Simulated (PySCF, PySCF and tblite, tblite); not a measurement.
# C3H7GeO4−: a path driven as rotation about a bond, and NMR exchange

How fast is rotation about a bond in C3H7GeO4− (`O=C([O-])OCC[O][GeH3]`), and when do the exchanging lines merge?

Programs: PySCF 2.14.0 with density-fitted response routines of our own, and tblite 0.8.0. All values are computed, except where a source is named. Atoms count from 0 throughout.

### Step 1. The starting structure

15 atoms, charge -1, multiplicity 1; geometry from: force field or distance geometry start.

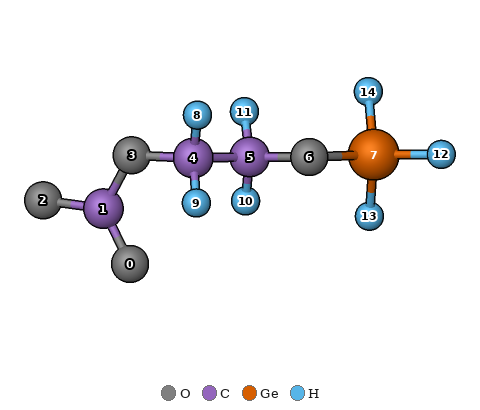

The starting geometry (oxygen grey, carbon purple, germanium orange, hydrogen blue), atoms numbered.

### Step 2. GFN2-xTB relaxation, start minimum

What the job is given:

```
{"job": {"xc": "GFN2-xTB", "basis": "xTB", "kind": "relax"}, "charge": -1, "multiplicity": 1}
O      2.501100    -1.316400    -0.774400
C      2.798400    -0.753500     0.304300
O      3.836600    -1.292900     1.088800
O      2.137100     0.399100     0.743100
C      1.046500     0.982600     0.055200
C     -0.238300     0.181600     0.260000
O     -1.294700     0.833100    -0.395500
Ge    -2.781500    -0.133700    -0.106300
H      0.901900     2.010300     0.438600
H      1.278700     1.057300    -1.032300
H     -0.090200    -0.843200    -0.151900
H     -0.429800     0.118400     1.360100
H     -3.988900     0.547500    -0.809500
H     -2.599200    -1.566500    -0.690100
H     -3.082100    -0.215800     1.411900
```

Command:

```console
$ OMP_NUM_THREADS=1 python ens_run.py task.json out
```

The driver reads the study from task.json and runs its stages one after another.

What it wrote:

```text
step      E/eV     max force
  0    -773.14004    7.180
  1    -774.13877    1.679
  2    -774.24216    1.534
  3    -774.31302    0.571
  4    -774.33557    0.468
  5    -774.34813    0.453
  6    -774.36559    0.675
  7    -774.37604    0.447
  8    -774.38531    0.287
  9    -774.39708    0.371
 10    -774.40570    0.391
 11    -774.41520    0.283
 12    -774.42248    0.281
 13    -774.43139    0.330
 14    -774.43970    0.390
 15    -774.44607    0.236
 16    -774.44949    0.174
 17    -774.45167    0.143
 18    -774.45357    0.160
 19    -774.45524    0.118
 20    -774.45678    0.118
 21    -774.45843    0.134
 22    -774.46032    0.166
 23    -774.46232    0.152
 24    -774.46428    0.119
 25    -774.46653    0.138
 26    -774.46962    0.164
 27    -774.47324    0.169
 28    -774.47600    0.111
 29    -774.47733    0.064
 30    -774.47797    0.067
 31    -774.47845    0.067
 32    -774.47889    0.060
 33    -774.47926    0.041
 34    -774.47956    0.044
 35    -774.47986    0.044
 36    -774.48015    0.048
 37    -774.48044    0.043
 38    -774.48072    0.050
 39    -774.48106    0.058
 40    -774.48153    0.068
 41    -774.48220    0.080
 42    -774.48310    0.078
 43    -774.48420    0.093
 44    -774.48539    0.074
 45    -774.48644    0.075
 46    -774.48727    0.068
 47    -774.48788    0.056
 48    -774.48830    0.046
 49    -774.48858    0.043
 50    -774.48878    0.037
 51    -774.48895    0.035
 52    -774.48909    0.029
 53    -774.48919    0.022
 54    -774.48925    0.035
 55    -774.48929    0.020
 56    -774.48934    0.017
 57    -774.48940    0.019
 58    -774.48943    0.016
 59    -774.48947    0.014
 60    -774.48949    0.014
 61    -774.48952    0.018
 62    -774.48956    0.017
 63    -774.48959    0.015
 64    -774.48962    0.016
 65    -774.48965    0.019
 66    -774.48970    0.029
 67    -774.48977    0.030
 68    -774.48986    0.037
 69    -774.48996    0.033
 70    -774.49006    0.055
 71    -774.49016    0.032
 72    -774.49024    0.024
 73    -774.49031    0.024
 74    -774.49036    0.023
 75    -774.49041    0.019
 76    -774.49045    0.017
 77    -774.49048    0.015
 78    -774.49052    0.016
 79    -774.49057    0.021
 80    -774.49063    0.023
 81    -774.49071    0.021
 82    -774.49081    0.020
 83    -774.49091    0.026
 84    -774.49099    0.022
 85    -774.49104    0.015
 86    -774.49108    0.013
 87    -774.49112    0.017
 88    -774.49119    0.028
 89    -774.49132    0.040
 90    -774.49152    0.048
 91    -774.49182    0.048
 92    -774.49219    0.049
 93    -774.49258    0.055
 94    -774.49303    0.064
 95    -774.49369    0.080
 96    -774.49458    0.095
 97    -774.48234    0.331
 98    -774.49622    0.096
 99    -774.49705    0.083
100    -774.49897    0.094
101    -774.49959    0.077
102    -774.50058    0.047
103    -774.50168    0.067
104    -774.50257    0.116
105    -774.50353    0.137
106    -774.50606    0.129
107    -774.50954    0.143
108    -774.51383    0.216
109    -774.51181    0.339
110    -774.52038    0.236
111    -774.52590    0.227
112    -774.53926    0.227
113    -774.54676    0.335
114    -774.55902    0.426
115    -774.56697    0.395
116    -774.57589    0.452
117    -774.58836    0.204
118    -774.59464    0.182
119    -774.59983    0.415
120    -774.60557    0.156
121    -774.61057    0.140
122    -774.61299    0.269
123    -774.61656    0.125
124    -774.61694    0.203
125    -774.61994    0.099
126    -774.62244    0.118
127    -774.62579    0.150
128    -774.62966    0.182
129    -774.63412    0.174
130    -774.63878    0.138
131    -774.64505    0.165
132    -774.64680    0.270
133    -774.65181    0.137
134    -774.65646    0.144
135    -774.66095    0.163
136    -774.66497    0.166
137    -774.67233    0.201
138    -774.68145    0.307
139    -774.69605    0.319
140    -774.70676    0.513
141    -774.72410    0.960
142    -774.74638    0.524
143    -774.76634    0.453
144    -774.77893    0.494
145    -774.79864    0.574
146    -774.81616    0.275
147    -774.83640    0.230
148    -774.86565    0.541
149    -774.88555    0.480
150    -774.90451    0.721
151    -774.91923    1.168
152    -774.93803    0.525
153    -774.95563    0.576
154    -774.97343    0.476
155    -774.99232    0.512
156    -775.00878    0.546
157    -775.02391    0.369
158    -775.04023    0.770
159    -775.05860    0.356
160    -775.07583    0.489
161    -775.08979    0.519
162    -775.09482    0.367
163    -775.10181    0.225
164    -775.11312    0.256
165    -775.12254    0.355
166    -775.13316    0.292
167    -775.14173    0.190
168    -775.14920    0.273
169    -775.15812    0.355
170    -775.16944    0.359
171    -775.17537    0.408
172    -775.17474    0.642
173    -775.18359    0.126
174    -775.18569    0.181
175    -775.18863    0.258
176    -775.19099    0.171
177    -775.19277    0.097
178    -775.19422    0.089
179    -775.19552    0.102
180    -775.19679    0.109
181    -775.19809    0.108
182    -775.19937    0.091
183    -775.20052    0.109
184    -775.20162    0.101
185    -775.20265    0.097
186    -775.20352    0.079
187    -775.20410    0.061
188    -775.20442    0.048
189    -775.20460    0.029
190    -775.20472    0.026
191    -775.20482    0.022
192    -775.20487    0.017
193    -775.20491    0.012
194    -775.20493    0.011
195    -775.20494    0.009
196    -775.20496    0.008
197    -775.20496    0.008
198    -775.20497    0.009
199    -775.20498    0.006
200    -775.20498    0.004
201    -775.20498    0.004
202    -775.20499    0.005
203    -775.20499    0.005
204    -775.20499    0.003
205    -775.20499    0.002
```

Relaxing gained 2.065 eV and moved the atoms by 1.50 Å on average (rms).

### Step 3. Relaxed scan, rotation

What the job is given:

```
{"job": {"xc": "GFN2-xTB", "basis": "xTB", "coordinate": [["t", [0, 1, 3, 4], 0.5], ["t", [2, 1, 3, 4], 0.5]], "kind": "drive"}, "charge": -1, "multiplicity": 1}
O      0.443399    -1.428293    -0.226508
C      1.638382    -1.203201     0.025063
O      2.551727    -1.988894     0.172123
O      2.016999     0.163622     0.164579
C      1.002613     1.109593    -0.011388
C     -0.102795     1.021450     1.053774
O     -1.362273     0.733318     0.535163
Ge    -1.779786    -0.717126    -0.404894
H      1.504664     2.082552     0.025635
H      0.528215     0.994195    -0.996203
H      0.203417     0.270070     1.791240
H     -0.200168     1.985972     1.574288
H     -3.259892    -0.270994    -0.510012
H     -1.342989    -0.739575    -1.840972
H     -1.845928    -2.004699     0.350120
```

What it wrote:

```text
point  coordinate     E/eV
  0    103.900     -775.18383
  1    118.600     -775.12602
  2    133.500     -775.04102
  3    148.500     -774.94409
  4    164.500     -775.03043
  5    179.400     -775.05024
  6    194.300     -775.05572
  7    209.100     -775.04083
  8    224.200     -775.02170
  9    239.600     -775.13638
 10    254.400     -775.15781
 11    269.100     -775.14987
```

Hardware: 1 thread of Arm Neoverse V2, shared host.

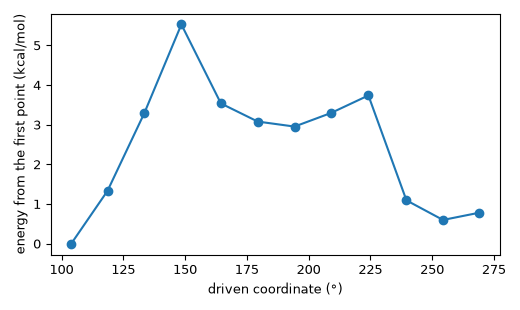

Energy along the scan.

### Step 4. Nudged elastic band, leg 1

The job, as its differences from that of step 3:

```diff
@@ -1,2 +1,2 @@
-{"job": {"xc": "GFN2-xTB", "basis": "xTB", "coordinate": [["t", [0, 1, 3, 4], 0.5], ["t", [2, 1, 3, 4], 0.5]], "kind": "drive"}, "charge": -1, "multiplicity": 1}
+{"job": {"xc": "GFN2-xTB", "basis": "xTB", "kind": "neb"}, "charge": -1, "multiplicity": 1}
 O      0.443399    -1.428293    -0.226508
```

What it wrote:

```text
image   E - E0 / eV
  0       0.0000
  1       0.0326
  2       0.1477
  3       0.2490
  4       0.2010
  5       0.1552
  6       0.1483
```

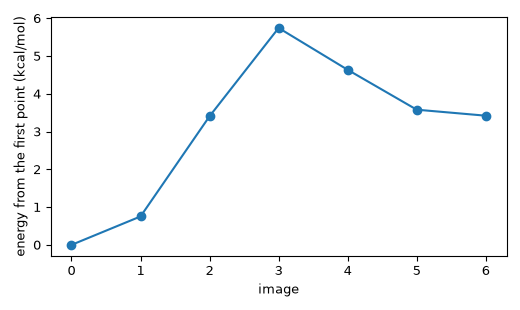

Energy along the band.

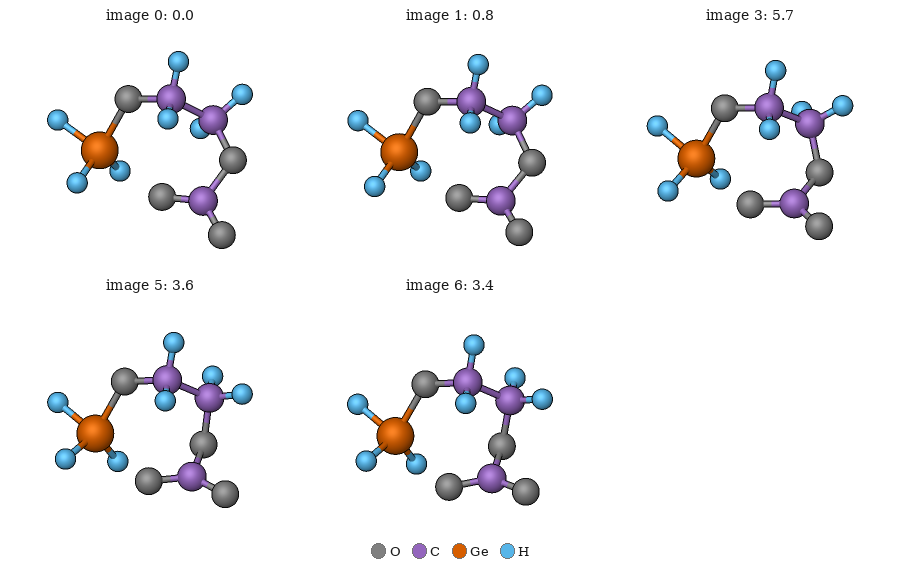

Images along the band, with energies in kcal/mol.

### Step 5. Saddle search, leg 1

What the job is given:

```
{"job": {"xc": "GFN2-xTB", "basis": "xTB", "kind": "saddle"}, "charge": -1, "multiplicity": 1}
O      0.341116    -1.650037     0.011204
C      1.494557    -1.194059    -0.011083
O      2.512336    -1.680502     0.431157
O      1.667303     0.061837    -0.695007
C      0.973702     1.187212    -0.225223
C     -0.028491     0.952933     0.906782
O     -1.302735     0.612369     0.470302
Ge    -1.731916    -0.796579    -0.524752
H      1.731878     1.905904     0.131608
H      0.432874     1.643543    -1.067914
H      0.381950     0.202436     1.591882
H     -0.137172     1.896483     1.465090
H     -3.175177    -0.242584    -0.703931
H     -1.187542    -0.782174    -1.925740
H     -1.972682    -2.116782     0.145624
```

What it wrote:

```text
step      E/eV     max force
  0    -774.95596   0.0689
  1    -774.96146   0.2813
  2    -774.95808   0.1062
  3    -774.96089   0.0868
  4    -774.96516   0.1650
  5    -774.96287   0.0410
  6    -774.96513   0.0441
  7    -774.96739   0.0656
  8    -774.96952   0.0724
  9    -774.97169   0.0659
 10    -774.97482   0.0730
 11    -774.97743   0.0648
 12    -774.98073   0.1467
 13    -774.97876   0.0379
 14    -774.98070   0.0501
 15    -774.98235   0.0644
 16    -774.98379   0.0432
 17    -774.98560   0.0853
 18    -774.98454   0.0215
 19    -774.98557   0.0296
 20    -774.98641   0.0366
 21    -774.98712   0.0230
 22    -774.98791   0.0505
 23    -774.98747   0.0108
 24    -774.98789   0.0164
 25    -774.98822   0.0196
 26    -774.98845   0.0114
 27    -774.98860   0.0297
 28    -774.98854   0.0041
 29    -774.98861   0.0094
 30    -774.98862   0.0036
 31    -774.98862   0.0000
lowest wavenumbers (cm-1): -118.9 50.0 82.6 158.5 225.3 287.8
```

Hardware: 1 thread of Arm Neoverse V2, shared host.

Point group C1; 1 imaginary mode, 119i cm⁻¹, carried by O3, C4, H8, H9. Steps downhill from it reached both ends.

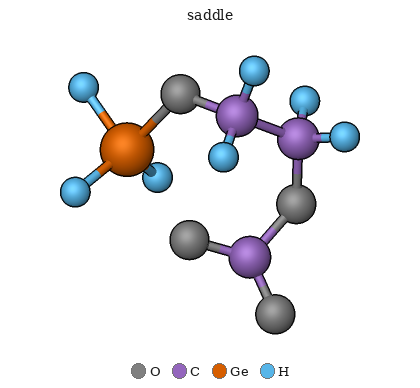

The saddle point.

### Step 6. Nudged elastic band, leg 2

What the job is given:

```
{"job": {"xc": "GFN2-xTB", "basis": "xTB", "kind": "neb"}, "charge": -1, "multiplicity": 1}
O      0.435237    -1.829448     0.172508
C      1.428213    -1.122695    -0.005488
O      2.564604    -1.234364     0.397594
O      1.147723     0.054990    -0.838802
C      1.012698     1.184231    -0.037914
C     -0.086707     0.989272     1.013576
O     -1.306361     0.642901     0.447854
Ge    -1.697274    -0.847213    -0.441326
H      1.959576     1.423043     0.476028
H      0.741463     2.008105    -0.708680
H      0.252381     0.227385     1.726304
H     -0.233513     1.932937     1.562028
H     -3.121288    -0.298959    -0.748265
H     -1.109470    -1.065900    -1.798357
H     -1.992865    -2.035608     0.430278
```

What it wrote:

```text
image   E - E0 / eV
  0       0.0000
  1       0.0207
  2       0.0365
  3      -0.0170
  4      -0.0804
  5      -0.0962
  6      -0.1054
```

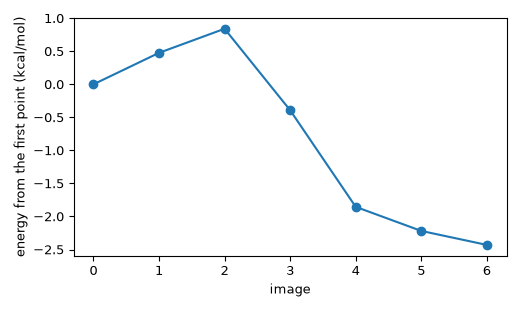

Energy along the band.

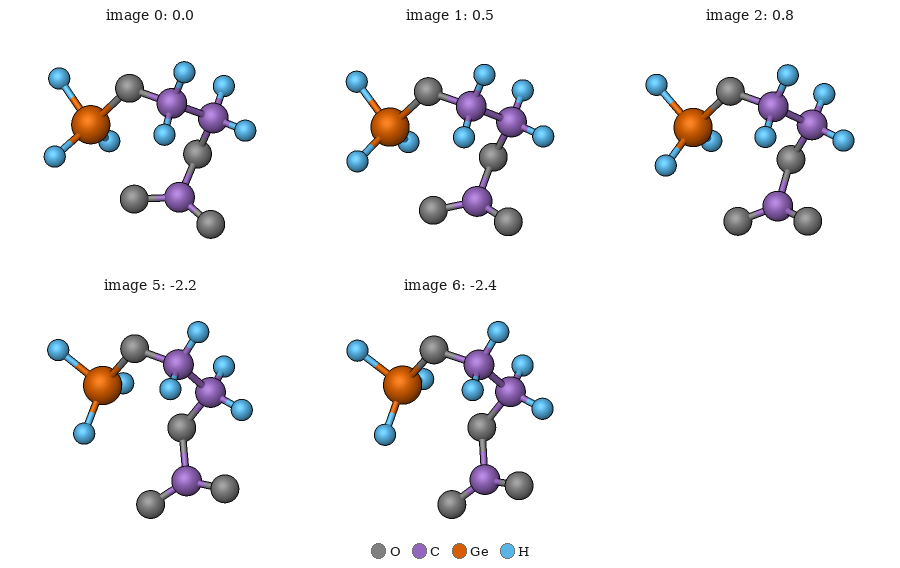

Images along the band, with energies in kcal/mol.

### Step 7. Saddle search, leg 2

What the job is given:

```
{"job": {"xc": "GFN2-xTB", "basis": "xTB", "kind": "saddle"}, "charge": -1, "multiplicity": 1}
O      0.721822    -2.198511    -0.368291
C      1.419433    -1.229642    -0.116135
O      2.366657    -1.055600     0.622390
O      0.980484    -0.039975    -0.895055
C      0.989466     1.130339    -0.154722
C     -0.102180     1.052974     0.916463
O     -1.339889     0.712183     0.373039
Ge    -1.704756    -0.754281    -0.569098
H      1.964423     1.289277     0.328507
H      0.768439     1.951455    -0.847757
H      0.209757     0.317991     1.669359
H     -0.211419     2.033838     1.400783
H     -3.181730    -0.348100    -0.730870
H     -1.171427    -0.910890    -1.950426
H     -1.709079    -1.951058     0.321813
```

What it wrote:

```text
step      E/eV     max force
  0    -775.02022   0.0506
  1    -775.02177   0.2695
  2    -775.02165   0.0824
  3    -775.02250   0.0438
  4    -775.02257   0.0610
  5    -775.02261   0.0071
  6    -775.02261   0.0000
lowest wavenumbers (cm-1): -84.0 63.4 100.4 132.4 208.7 246.4
```

Point group C1; 1 imaginary mode, 84i cm⁻¹, carried by O0, O3. Steps downhill from it reached both ends.

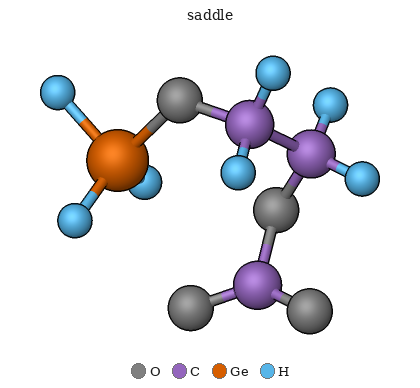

The saddle point.

### Step 8. Shieldings, start: revPBE/pcSseg-1

What the job is given:

```
{"job": {"kind": "nmr", "xc": "revPBE", "basis": "pcSseg-1", "pop": false}, "charge": -1, "multiplicity": 1}
O      0.443399    -1.428293    -0.226508
C      1.638382    -1.203201     0.025063
O      2.551727    -1.988894     0.172123
O      2.016999     0.163622     0.164579
C      1.002613     1.109593    -0.011388
C     -0.102795     1.021450     1.053774
O     -1.362273     0.733318     0.535163
Ge    -1.779786    -0.717126    -0.404894
H      1.504664     2.082552     0.025635
H      0.528215     0.994195    -0.996203
H      0.203417     0.270070     1.791240
H     -0.200168     1.985972     1.574288
H     -3.259892    -0.270994    -0.510012
H     -1.342989    -0.739575    -1.840972
H     -1.845928    -2.004699     0.350120
```

What it wrote:

```text
coarse grid: 60984 points
cycle   1  E = -2495.5244302851  dE =  6.639e-01  |g| = 1.793e+00  |ddm| = 3.636e+00
cycle   2  E = -2492.2827810835  dE =  3.242e+00  |g| = 3.801e+00  |ddm| = 1.641e+01
cycle   3  E = -2495.7365049775  dE = -3.454e+00  |g| = 1.023e+00  |ddm| = 1.636e+01
cycle   4  E = -2495.9367411274  dE = -2.002e-01  |g| = 3.369e-01  |ddm| = 7.420e-01
cycle   5  E = -2495.9488634173  dE = -1.212e-02  |g| = 2.705e-01  |ddm| = 4.763e-01
cycle   6  E = -2495.9604661227  dE = -1.160e-02  |g| = 8.352e-02  |ddm| = 2.126e-01
cycle   7  E = -2495.9616426279  dE = -1.177e-03  |g| = 3.758e-02  |ddm| = 8.466e-02
cycle   8  E = -2495.9618711432  dE = -2.285e-04  |g| = 7.838e-03  |ddm| = 2.903e-02
cycle   9  E = -2495.9618838066  dE = -1.266e-05  |g| = 2.283e-03  |ddm| = 8.156e-03
cycle  10  E = -2495.9618848325  dE = -1.026e-06  |g| = 7.211e-04  |ddm| = 2.227e-03
final grid: 129104 points
cycle  11  E = -2495.9618851420  dE = -4.172e-08  |g| = 1.673e-03  |ddm| = 4.931e-03
cycle  12  E = -2495.9618825900  dE =  2.552e-06  |g| = 4.125e-03  |ddm| = 3.843e-03
cycle  13  E = -2495.9618856037  dE = -3.014e-06  |g| = 4.871e-04  |ddm| = 2.831e-03
cycle  14  E = -2495.9618856502  dE = -4.646e-08  |g| = 1.026e-04  |ddm| = 4.078e-04
cycle  15  E = -2495.9618856521  dE = -1.963e-09  |g| = 2.368e-05  |ddm| = 1.090e-04
cycle  16  E = -2495.9618856522  dE = -8.367e-11  |g| = 7.230e-06  |ddm| = 2.324e-05
converged SCF energy = -2495.9618856522

GIAO shielding tensors (ppm)
atom      isotropic    diamagn.    paramagn.     s11        s22        s33       span
  0 O       76.684     405.025    -328.340     -7.523     36.238    201.338    208.861
  1 C       31.004     246.498    -215.494    -47.138     36.949    103.202    150.339
  2 O       74.664     400.032    -325.368    -50.023     23.668    250.346    300.369
  3 O      153.358     399.518    -246.160     46.981    164.858    248.235    201.253
  4 C      109.558     247.477    -137.919     82.857    105.417    140.400     57.543
  5 C      105.581     244.302    -138.721     80.595     96.803    139.345     58.750
  6 O      281.387     401.327    -119.940    243.136    246.065    354.961    111.825
  7 Ge    1427.255    2751.981   -1324.725   1223.151   1380.029   1678.586    455.436
  8 H       27.969      30.526      -2.557     23.516     28.479     31.912      8.396
  9 H       27.617      32.274      -4.657     25.078     28.089     29.685      4.607
 10 H       27.733      31.442      -3.709     24.459     26.762     31.979      7.521
 11 H       27.596      29.896      -2.301     22.576     27.841     32.370      9.794
 12 H       27.303      28.762      -1.459     20.245     23.338     38.326     18.081
 13 H       26.010      29.275      -3.264     19.238     23.054     35.738     16.500
 14 H       26.384      29.059      -2.675     18.897     23.535     36.719     17.822
```

It took 36 s on 1 thread of Arm Neoverse V2, shared host; peak memory 0.73 GiB.

In short: HOMO -0.58 eV, LUMO 4.30 eV.

### Step 9. Shieldings, saddle of leg 1: revPBE/pcSseg-1

What the job is given:

```
{"job": {"kind": "nmr", "xc": "revPBE", "basis": "pcSseg-1", "pop": false}, "charge": -1, "multiplicity": 1}
O      0.369293    -1.559708     0.264007
C      1.490360    -1.216449    -0.146938
O      2.514109    -1.864778    -0.187780
O      1.614732     0.097031    -0.697035
C      1.010257     1.226858    -0.122191
C     -0.119527     1.020220     0.887428
O     -1.341215     0.702170     0.305742
Ge    -1.704627    -0.845832    -0.486256
H      1.803121     1.805751     0.385516
H      0.616619     1.832220    -0.950921
H      0.185107     0.269894     1.622566
H     -0.263105     1.978516     1.412840
H     -3.125401    -0.347961    -0.874954
H     -1.058760    -1.082864    -1.820807
H     -1.990964    -2.015068     0.408782
```

What it wrote:

```text
coarse grid: 60984 points
cycle   1  E = -2495.5167420417  dE =  6.652e-01  |g| = 1.798e+00  |ddm| = 3.649e+00
cycle   2  E = -2492.2790877461  dE =  3.238e+00  |g| = 3.822e+00  |ddm| = 1.541e+01
cycle   3  E = -2495.7304915438  dE = -3.451e+00  |g| = 1.035e+00  |ddm| = 1.532e+01
cycle   4  E = -2495.9349715913  dE = -2.045e-01  |g| = 3.280e-01  |ddm| = 7.600e-01
cycle   5  E = -2495.9446252894  dE = -9.654e-03  |g| = 2.785e-01  |ddm| = 5.023e-01
cycle   6  E = -2495.9571114609  dE = -1.249e-02  |g| = 8.075e-02  |ddm| = 2.269e-01
cycle   7  E = -2495.9581909667  dE = -1.080e-03  |g| = 3.807e-02  |ddm| = 8.493e-02
cycle   8  E = -2495.9584254298  dE = -2.345e-04  |g| = 8.078e-03  |ddm| = 3.077e-02
cycle   9  E = -2495.9584384525  dE = -1.302e-05  |g| = 2.338e-03  |ddm| = 8.126e-03
cycle  10  E = -2495.9584394420  dE = -9.894e-07  |g| = 8.983e-04  |ddm| = 2.404e-03
final grid: 129104 points
cycle  11  E = -2495.9585350819  dE =  4.312e-07  |g| = 2.108e-03  |ddm| = 4.017e-03
cycle  12  E = -2495.9585307584  dE =  4.324e-06  |g| = 5.312e-03  |ddm| = 5.421e-03
cycle  13  E = -2495.9585358478  dE = -5.089e-06  |g| = 5.208e-04  |ddm| = 3.866e-03
cycle  14  E = -2495.9585358970  dE = -4.917e-08  |g| = 1.149e-04  |ddm| = 4.607e-04
cycle  15  E = -2495.9585358996  dE = -2.604e-09  |g| = 2.312e-05  |ddm| = 1.196e-04
cycle  16  E = -2495.9585358997  dE = -7.913e-11  |g| = 7.450e-06  |ddm| = 1.956e-05
converged SCF energy = -2495.9585358997

GIAO shielding tensors (ppm)
atom      isotropic    diamagn.    paramagn.     s11        s22        s33       span
  0 O       67.465     404.447    -336.982    -18.744     69.219    151.919    170.663
  1 C       31.107     246.295    -215.188    -54.433     33.734    114.021    168.455
  2 O       48.596     400.442    -351.846    -79.928     -1.287    227.002    306.930
  3 O      175.953     400.214    -224.260     76.297    162.587    288.976    212.679
  4 C      105.104     243.326    -138.222     85.640     94.193    135.478     49.838
  5 C      111.170     244.937    -133.767     84.795    100.334    148.381     63.586
  6 O      283.095     401.723    -118.628    232.987    280.054    336.244    103.258
  7 Ge    1421.436    2752.495   -1331.059   1215.674   1366.496   1682.138    466.464
  8 H       27.538      29.482      -1.945     22.110     27.832     32.671     10.561
  9 H       27.622      30.327      -2.706     24.019     26.460     32.387      8.368
 10 H       26.373      31.183      -4.810     23.726     25.219     30.174      6.448
 11 H       28.235      29.750      -1.515     22.543     27.905     34.256     11.713
 12 H       27.058      28.923      -1.864     20.088     22.942     38.146     18.058
 13 H       26.438      29.592      -3.154     19.570     23.500     36.244     16.675
 14 H       26.502      29.163      -2.661     19.188     23.324     36.993     17.805
```

It took 36 s on 1 thread of Arm Neoverse V2, shared host; peak memory 0.75 GiB.

This run: HOMO -0.55 eV, LUMO 4.36 eV.

(Part 1 of 2 ends here.)
